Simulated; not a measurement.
Run report: HfN2H5OF, molecular dynamics (part 1 of 3)

HfN2H5OF, computed with RKS PBE0/def2-SVP.

It belongs to a series of runs on one base structure; here: dynamics from the start. Figures and captions count atoms from 1; the log counts them from 0 in places.

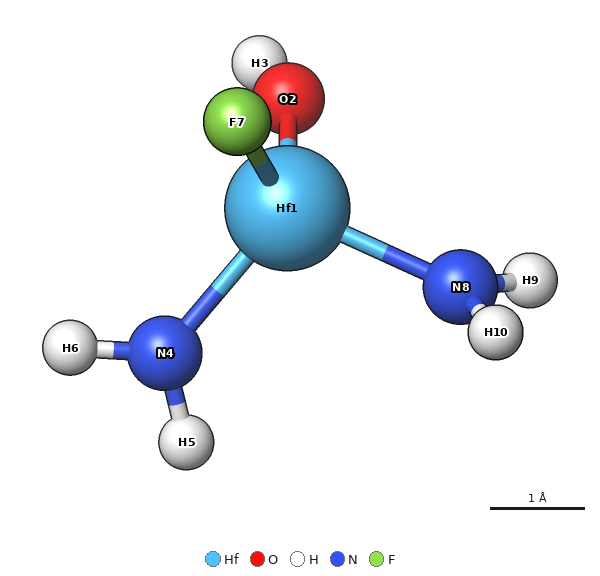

Figure 1. The input geometry (ball-and-stick view, seen at a tilt; atoms are numbered from 1 in the order of the input). Sticks mark near contacts. Bond lengths as drawn: F–Hf 1.93 Å, Hf–N 2.04 Å, Hf–O 1.93 Å, H–N 1.02 Å and H–O 0.96 Å.

The input:
```yaml
crystal:
  periodic: [false, false, false]
  atoms:
    - { symbol: Hf, position_ang: [-0.140856, -0.035158, -0.08587] }
    - { symbol: O, position_ang: [-0.404535, -0.057364, 1.829845] }
    - { symbol: H, position_ang: [-0.173297, 0.024705, 2.753434] }
    - { symbol: "N", position_ang: [1.839003, -0.046982, -0.577025] }
    - { symbol: H, position_ang: [2.386169, -0.853649, -0.867232] }
    - { symbol: H, position_ang: [2.458053, 0.761404, -0.548623] }
    - { symbol: F, position_ang: [-0.894395, 1.544364, -0.90825] }
    - { symbol: "N", position_ang: [-0.914465, -1.76714, -0.824382] }
    - { symbol: H, position_ang: [-1.245366, -2.555819, -0.272474] }
    - { symbol: H, position_ang: [-1.12311, -1.95576, -1.803324] }
basis:
  gaussian: { orbitals: def2-SVP }
hamiltonian:
  xc: pbe0
md:
  timestep: 0.25
  n_steps: 150
  ensemble: nvt_nose_hoover
  temperature: 700.0
  initial_velocities: maxwell_boltzmann
  seed: 141745
```

Run on 2 threads of Arm Neoverse V2, 24 GiB of memory available, shared host.

Run as:
```bash
dft run input.yaml --threads 2 --pin off --max-ram 3072MiB --backend cpu --events-out ev --progress --plain --runs-dir out
```

Output:
```
Engine: dft, aarch64-unknown-linux-gnu
Functional definition: PBE0
  parameter a = 0.25
  parameter kappa = 0.804
  parameter beta = 0.06672455060314922
  exchange = (1 - a)*pbe_x(kappa = kappa, mu = beta*pi^2/3) + a*exact_x
  correlation = pbe_c(beta = beta)
1213 factors; integrals over basis functions are off by at most 4.1e-4 eV
mean field evaluation 1: about -9106.4951 eV, gradient 9.5e1 eV
mean field evaluation 2: about -9064.1207 eV, gradient 1.7e2 eV
mean field evaluation 4: about -9123.5563 eV, gradient 6.4e0 eV
mean field evaluation 8: about -9123.6833 eV, gradient 3.0e-1 eV
mean field evaluation 16: about -9123.6835 eV, gradient 4.7e-5 eV
mean field -9123.68345343 eV, -335.2891826589 hartree, gradient 4.7e-5 eV, S^2 0.000000; 0 other end points of the search recorded, 0 dependent functions left out
the calculation of the forces begins
reference -9123.68351466 eV, -335.2891849089 hartree; 24, 24 occupied and 89, 89 virtual orbitals, 1213 factors
md step     0: t =     0.00 fs  T =   700.0 K  F+E_penalty+E_count = -9123.68345343 eV  E_kin = 0.723856 eV  conserved = -9122.95959744 eV  (28 SCF iters)
these checks for a lower state are left out or cut short: starts, cluster_reference, orbital_swaps, neighbouring_geometries, increment
1213 factors; integrals over basis functions are off by at most 4.1e-4 eV
mean field -9123.67965852 eV, -335.2890431984 hartree, gradient 1.2e-5 eV, S^2 0.000000; 0 other end points of the search recorded, 0 dependent functions left out
the calculation of the forces begins
reference -9123.67971975 eV, -335.2890454486 hartree; 24, 24 occupied and 89, 89 virtual orbitals, 1213 factors
md step     1: t =     0.25 fs  T =   696.3 K  F+E_penalty+E_count = -9123.67965852 eV  E_kin = 0.720075 eV  conserved = -9122.95958312 eV  (33 SCF iters)
[... from here on the SCF iterations and repeated set-up lines of each step are left out, up to the last step ...]
md step     2: t =     0.50 fs  T =   685.4 K  F+E_penalty+E_count = -9123.66822437 eV  E_kin = 0.708719 eV  conserved = -9122.95950570 eV  (32 SCF iters)
md step     3: t =     0.75 fs  T =   668.3 K  F+E_penalty+E_count = -9123.65042911 eV  E_kin = 0.691060 eV  conserved = -9122.95936958 eV  (32 SCF iters)
md step     4: t =     1.00 fs  T =   647.2 K  F+E_penalty+E_count = -9123.62845705 eV  E_kin = 0.669266 eV  conserved = -9122.95919187 eV  (32 SCF iters)
md step     5: t =     1.25 fs  T =   624.8 K  F+E_penalty+E_count = -9123.60512317 eV  E_kin = 0.646124 eV  conserved = -9122.95900112 eV  (32 SCF iters)
md step     6: t =     1.50 fs  T =   604.0 K  F+E_penalty+E_count = -9123.58342485 eV  E_kin = 0.624596 eV  conserved = -9122.95883272 eV  (32 SCF iters)
md step     7: t =     1.75 fs  T =   587.3 K  F+E_penalty+E_count = -9123.56599822 eV  E_kin = 0.607286 eV  conserved = -9122.95871979 eV  (32 SCF iters)
md step     8: t =     2.00 fs  T =   576.3 K  F+E_penalty+E_count = -9123.55460885 eV  E_kin = 0.595936 eV  conserved = -9122.95868455 eV  (31 SCF iters)
md step     9: t =     2.25 fs  T =   571.6 K  F+E_penalty+E_count = -9123.54981204 eV  E_kin = 0.591097 eV  conserved = -9122.95873175 eV  (31 SCF iters)
md step    10: t =     2.50 fs  T =   572.5 K  F+E_penalty+E_count = -9123.55087891 eV  E_kin = 0.592055 eV  conserved = -9122.95884777 eV  (31 SCF iters)
md step    11: t =     2.75 fs  T =   577.4 K  F+E_penalty+E_count = -9123.55600261 eV  E_kin = 0.597029 eV  conserved = -9122.95900517 eV  (31 SCF iters)
md step    12: t =     3.00 fs  T =   583.7 K  F+E_penalty+E_count = -9123.56271589 eV  E_kin = 0.603586 eV  conserved = -9122.95917100 eV  (31 SCF iters)
md step    13: t =     3.25 fs  T =   589.1 K  F+E_penalty+E_count = -9123.56839729 eV  E_kin = 0.609134 eV  conserved = -9122.95931524 eV  (32 SCF iters)
md step    14: t =     3.50 fs  T =   591.2 K  F+E_penalty+E_count = -9123.57073934 eV  E_kin = 0.611387 eV  conserved = -9122.95941657 eV  (32 SCF iters)
md step    15: t =     3.75 fs  T =   588.6 K  F+E_penalty+E_count = -9123.56808798 eV  E_kin = 0.608701 eV  conserved = -9122.95946459 eV  (32 SCF iters)
md step    16: t =     4.00 fs  T =   580.5 K  F+E_penalty+E_count = -9123.55961538 eV  E_kin = 0.600248 eV  conserved = -9122.95945907 eV  (32 SCF iters)
md step    17: t =     4.25 fs  T =   566.7 K  F+E_penalty+E_count = -9123.54533505 eV  E_kin = 0.586035 eV  conserved = -9122.95940740 eV  (29 SCF iters)
md step    18: t =     4.50 fs  T =   548.1 K  F+E_penalty+E_count = -9123.52599667 eV  E_kin = 0.566799 eV  conserved = -9122.95932136 eV  (32 SCF iters)
md step    19: t =     4.75 fs  T =   525.9 K  F+E_penalty+E_count = -9123.50290822 eV  E_kin = 0.543835 eV  conserved = -9122.95921431 eV  (32 SCF iters)
md step    20: t =     5.00 fs  T =   501.7 K  F+E_penalty+E_count = -9123.47772795 eV  E_kin = 0.518788 eV  conserved = -9122.95909929 eV  (32 SCF iters)
md step    21: t =     5.25 fs  T =   477.2 K  F+E_penalty+E_count = -9123.45225757 eV  E_kin = 0.493448 eV  conserved = -9122.95898768 eV  (32 SCF iters)
md step    22: t =     5.50 fs  T =   454.1 K  F+E_penalty+E_count = -9123.42825698 eV  E_kin = 0.469566 eV  conserved = -9122.95888917 eV  (32 SCF iters)
md step    23: t =     5.75 fs  T =   433.9 K  F+E_penalty+E_count = -9123.40728844 eV  E_kin = 0.448697 eV  conserved = -9122.95881106 eV  (32 SCF iters)
md step    24: t =     6.00 fs  T =   417.8 K  F+E_penalty+E_count = -9123.39059503 eV  E_kin = 0.432079 eV  conserved = -9122.95875863 eV  (32 SCF iters)
md step    25: t =     6.25 fs  T =   406.7 K  F+E_penalty+E_count = -9123.37901160 eV  E_kin = 0.420542 eV  conserved = -9122.95873533 eV  (32 SCF iters)
md step    26: t =     6.50 fs  T =   400.8 K  F+E_penalty+E_count = -9123.37290686 eV  E_kin = 0.414456 eV  conserved = -9122.95874284 eV  (33 SCF iters)
md step    27: t =     6.75 fs  T =   400.1 K  F+E_penalty+E_count = -9123.37215576 eV  E_kin = 0.413694 eV  conserved = -9122.95878104 eV  (33 SCF iters)
md step    28: t =     7.00 fs  T =   403.9 K  F+E_penalty+E_count = -9123.37614281 eV  E_kin = 0.417644 eV  conserved = -9122.95884778 eV  (33 SCF iters)
md step    29: t =     7.25 fs  T =   411.2 K  F+E_penalty+E_count = -9123.38379943 eV  E_kin = 0.425242 eV  conserved = -9122.95893876 eV  (33 SCF iters)
md step    30: t =     7.50 fs  T =   420.7 K  F+E_penalty+E_count = -9123.39367865 eV  E_kin = 0.435049 eV  conserved = -9122.95904665 eV  (33 SCF iters)
md step    31: t =     7.75 fs  T =   430.7 K  F+E_penalty+E_count = -9123.40407336 eV  E_kin = 0.445367 eV  conserved = -9122.95916169 eV  (33 SCF iters)
md step    32: t =     8.00 fs  T =   439.4 K  F+E_penalty+E_count = -9123.41317731 eV  E_kin = 0.454403 eV  conserved = -9122.95927134 eV  (33 SCF iters)
md step    33: t =     8.25 fs  T =   445.3 K  F+E_penalty+E_count = -9123.41928601 eV  E_kin = 0.460466 eV  conserved = -9122.95936126 eV  (33 SCF iters)
md step    34: t =     8.50 fs  T =   447.0 K  F+E_penalty+E_count = -9123.42102212 eV  E_kin = 0.462193 eV  conserved = -9122.95941716 eV  (33 SCF iters)
md step    35: t =     8.75 fs  T =   443.6 K  F+E_penalty+E_count = -9123.41755629 eV  E_kin = 0.458766 eV  conserved = -9122.95942747 eV  (29 SCF iters)
md step    36: t =     9.00 fs  T =   435.2 K  F+E_penalty+E_count = -9123.40878127 eV  E_kin = 0.450082 eV  conserved = -9122.95938669 eV  (33 SCF iters)
md step    37: t =     9.25 fs  T =   422.4 K  F+E_penalty+E_count = -9123.39538888 eV  E_kin = 0.436829 eV  conserved = -9122.95929831 eV  (33 SCF iters)
md step    38: t =     9.50 fs  T =   406.6 K  F+E_penalty+E_count = -9123.37880687 eV  E_kin = 0.420421 eV  conserved = -9122.95917614 eV  (32 SCF iters)
md step    39: t =     9.75 fs  T =   389.5 K  F+E_penalty+E_count = -9123.36097853 eV  E_kin = 0.402778 eV  conserved = -9122.95904269 eV  (32 SCF iters)
md step    40: t =    10.00 fs  T =   373.3 K  F+E_penalty+E_count = -9123.34401193 eV  E_kin = 0.385981 eV  conserved = -9122.95892431 eV  (32 SCF iters)
md step    41: t =    10.25 fs  T =   359.6 K  F+E_penalty+E_count = -9123.32977304 eV  E_kin = 0.371874 eV  conserved = -9122.95884448 eV  (32 SCF iters)
md step    42: t =    10.50 fs  T =   349.8 K  F+E_penalty+E_count = -9123.31952525 eV  E_kin = 0.361706 eV  conserved = -9122.95881704 eV  (32 SCF iters)
md step    43: t =    10.75 fs  T =   344.2 K  F+E_penalty+E_count = -9123.31371296 eV  E_kin = 0.355921 eV  conserved = -9122.95884330 eV  (32 SCF iters)
md step    44: t =    11.00 fs  T =   342.5 K  F+E_penalty+E_count = -9123.31193838 eV  E_kin = 0.354133 eV  conserved = -9122.95891262 eV  (32 SCF iters)
md step    45: t =    11.25 fs  T =   343.6 K  F+E_penalty+E_count = -9123.31312030 eV  E_kin = 0.355278 eV  conserved = -9122.95900693 eV  (32 SCF iters)
md step    46: t =    11.50 fs  T =   346.1 K  F+E_penalty+E_count = -9123.31576910 eV  E_kin = 0.357887 eV  conserved = -9122.95910648 eV  (32 SCF iters)
md step    47: t =    11.75 fs  T =   348.5 K  F+E_penalty+E_count = -9123.31829240 eV  E_kin = 0.360385 eV  conserved = -9122.95919452 eV  (32 SCF iters)
md step    48: t =    12.00 fs  T =   349.4 K  F+E_penalty+E_count = -9123.31925941 eV  E_kin = 0.361353 eV  conserved = -9122.95925977 eV  (32 SCF iters)
md step    49: t =    12.25 fs  T =   347.9 K  F+E_penalty+E_count = -9123.31758429 eV  E_kin = 0.359708 eV  conserved = -9122.95929675 eV  (32 SCF iters)
md step    50: t =    12.50 fs  T =   343.1 K  F+E_penalty+E_count = -9123.31262108 eV  E_kin = 0.354806 eV  conserved = -9122.95930454 eV  (32 SCF iters)
md step    51: t =    12.75 fs  T =   335.0 K  F+E_penalty+E_count = -9123.30418467 eV  E_kin = 0.346459 eV  conserved = -9122.95928570 eV  (33 SCF iters)
md step    52: t =    13.00 fs  T =   323.9 K  F+E_penalty+E_count = -9123.29251751 eV  E_kin = 0.334904 eV  conserved = -9122.95924473 eV  (33 SCF iters)
md step    53: t =    13.25 fs  T =   310.2 K  F+E_penalty+E_count = -9123.27822202 eV  E_kin = 0.320736 eV  conserved = -9122.95918719 eV  (29 SCF iters)
md step    54: t =    13.50 fs  T =   294.8 K  F+E_penalty+E_count = -9123.26217292 eV  E_kin = 0.304824 eV  conserved = -9122.95911911 eV  (33 SCF iters)
md step    55: t =    13.75 fs  T =   278.7 K  F+E_penalty+E_count = -9123.24541944 eV  E_kin = 0.288210 eV  conserved = -9122.95904724 eV  (33 SCF iters)
md step    56: t =    14.00 fs  T =   263.0 K  F+E_penalty+E_count = -9123.22908194 eV  E_kin = 0.272008 eV  conserved = -9122.95897738 eV  (33 SCF iters)
md step    57: t =    14.25 fs  T =   248.8 K  F+E_penalty+E_count = -9123.21425269 eV  E_kin = 0.257305 eV  conserved = -9122.95891547 eV  (33 SCF iters)
md step    58: t =    14.50 fs  T =   237.0 K  F+E_penalty+E_count = -9123.20190088 eV  E_kin = 0.245066 eV  conserved = -9122.95886670 eV  (33 SCF iters)
md step    59: t =    14.75 fs  T =   228.3 K  F+E_penalty+E_count = -9123.19278891 eV  E_kin = 0.236048 eV  conserved = -9122.95883535 eV  (33 SCF iters)
md step    60: t =    15.00 fs  T =   223.1 K  F+E_penalty+E_count = -9123.18740345 eV  E_kin = 0.230736 eV  conserved = -9122.95882458 eV  (33 SCF iters)
md step    61: t =    15.25 fs  T =   221.7 K  F+E_penalty+E_count = -9123.18590597 eV  E_kin = 0.229290 eV  conserved = -9122.95883607 eV  (33 SCF iters)
md step    62: t =    15.50 fs  T =   223.9 K  F+E_penalty+E_count = -9123.18810765 eV  E_kin = 0.231524 eV  conserved = -9122.95886970 eV  (33 SCF iters)
md step    63: t =    15.75 fs  T =   229.1 K  F+E_penalty+E_count = -9123.19347436 eV  E_kin = 0.236907 eV  conserved = -9122.95892324 eV  (33 SCF iters)
md step    64: t =    16.00 fs  T =   236.5 K  F+E_penalty+E_count = -9123.20116657 eV  E_kin = 0.244603 eV  conserved = -9122.95899165 eV  (33 SCF iters)
md step    65: t =    16.25 fs  T =   245.2 K  F+E_penalty+E_count = -9123.21012028 eV  E_kin = 0.253559 eV  conserved = -9122.95906754 eV  (33 SCF iters)
md step    66: t =    16.50 fs  T =   254.0 K  F+E_penalty+E_count = -9123.21916784 eV  E_kin = 0.262615 eV  conserved = -9122.95914103 eV  (33 SCF iters)
md step    67: t =    16.75 fs  T =   261.7 K  F+E_penalty+E_count = -9123.22719484 eV  E_kin = 0.270670 eV  conserved = -9122.95920062 eV  (33 SCF iters)
md step    68: t =    17.00 fs  T =   267.7 K  F+E_penalty+E_count = -9123.23331779 eV  E_kin = 0.276850 eV  conserved = -9122.95923547 eV  (33 SCF iters)
md step    69: t =    17.25 fs  T =   271.4 K  F+E_penalty+E_count = -9123.23705298 eV  E_kin = 0.280680 eV  conserved = -9122.95923710 eV  (33 SCF iters)
md step    70: t =    17.50 fs  T =   272.9 K  F+E_penalty+E_count = -9123.23844033 eV  E_kin = 0.282200 eV  conserved = -9122.95920282 eV  (33 SCF iters)
md step    71: t =    17.75 fs  T =   272.7 K  F+E_penalty+E_count = -9123.23807719 eV  E_kin = 0.282003 eV  conserved = -9122.95913785 eV  (29 SCF iters)
md step    72: t =    18.00 fs  T =   271.9 K  F+E_penalty+E_count = -9123.23703048 eV  E_kin = 0.281142 eV  conserved = -9122.95905574 eV  (33 SCF iters)
md step    73: t =    18.25 fs  T =   271.7 K  F+E_penalty+E_count = -9123.23662226 eV  E_kin = 0.280919 eV  conserved = -9122.95897593 eV  (33 SCF iters)
md step    74: t =    18.50 fs  T =   273.3 K  F+E_penalty+E_count = -9123.23812706 eV  E_kin = 0.282588 eV  conserved = -9122.95891907 eV  (33 SCF iters)
md step    75: t =    18.75 fs  T =   277.6 K  F+E_penalty+E_count = -9123.24245708 eV  E_kin = 0.287049 eV  conserved = -9122.95890019 eV  (33 SCF iters)
md step    76: t =    19.00 fs  T =   284.9 K  F+E_penalty+E_count = -9123.24993217 eV  E_kin = 0.294616 eV  conserved = -9122.95892368 eV  (33 SCF iters)
md step    77: t =    19.25 fs  T =   294.9 K  F+E_penalty+E_count = -9123.26020982 eV  E_kin = 0.304957 eV  conserved = -9122.95898193 eV  (33 SCF iters)
md step    78: t =    19.50 fs  T =   306.7 K  F+E_penalty+E_count = -9123.27239638 eV  E_kin = 0.317196 eV  conserved = -9122.95905852 eV  (33 SCF iters)
md step    79: t =    19.75 fs  T =   319.3 K  F+E_penalty+E_count = -9123.28529506 eV  E_kin = 0.330155 eV  conserved = -9122.95913394 eV  (33 SCF iters)
md step    80: t =    20.00 fs  T =   331.4 K  F+E_penalty+E_count = -9123.29770228 eV  E_kin = 0.342648 eV  conserved = -9122.95919219 eV  (33 SCF iters)
md step    81: t =    20.25 fs  T =   342.1 K  F+E_penalty+E_count = -9123.30865641 eV  E_kin = 0.353721 eV  conserved = -9122.95922459 eV  (33 SCF iters)
md step    82: t =    20.50 fs  T =   350.8 K  F+E_penalty+E_count = -9123.31757722 eV  E_kin = 0.362793 eV  conserved = -9122.95923088 eV  (33 SCF iters)
md step    83: t =    20.75 fs  T =   357.5 K  F+E_penalty+E_count = -9123.32428114 eV  E_kin = 0.369675 eV  conserved = -9122.95921696 eV  (33 SCF iters)
md step    84: t =    21.00 fs  T =   362.1 K  F+E_penalty+E_count = -9123.32890213 eV  E_kin = 0.374490 eV  conserved = -9122.95919130 eV  (33 SCF iters)
md step    85: t =    21.25 fs  T =   365.1 K  F+E_penalty+E_count = -9123.33176892 eV  E_kin = 0.377559 eV  conserved = -9122.95916181 eV  (33 SCF iters)
md step    86: t =    21.50 fs  T =   366.8 K  F+E_penalty+E_count = -9123.33328659 eV  E_kin = 0.379281 eV  conserved = -9122.95913385 eV  (33 SCF iters)
md step    87: t =    21.75 fs  T =   367.5 K  F+E_penalty+E_count = -9123.33385339 eV  E_kin = 0.380052 eV  conserved = -9122.95910974 eV  (33 SCF iters)
md step    88: t =    22.00 fs  T =   367.7 K  F+E_penalty+E_count = -9123.33382113 eV  E_kin = 0.380222 eV  conserved = -9122.95908939 eV  (33 SCF iters)
```

The PBE0/def2-SVP dynamics run behind this (10 atoms in its input) took 7.4 min of wall time on 2 threads of Arm Neoverse V2. The machine was shared, so the time is rough. The program was a development build.
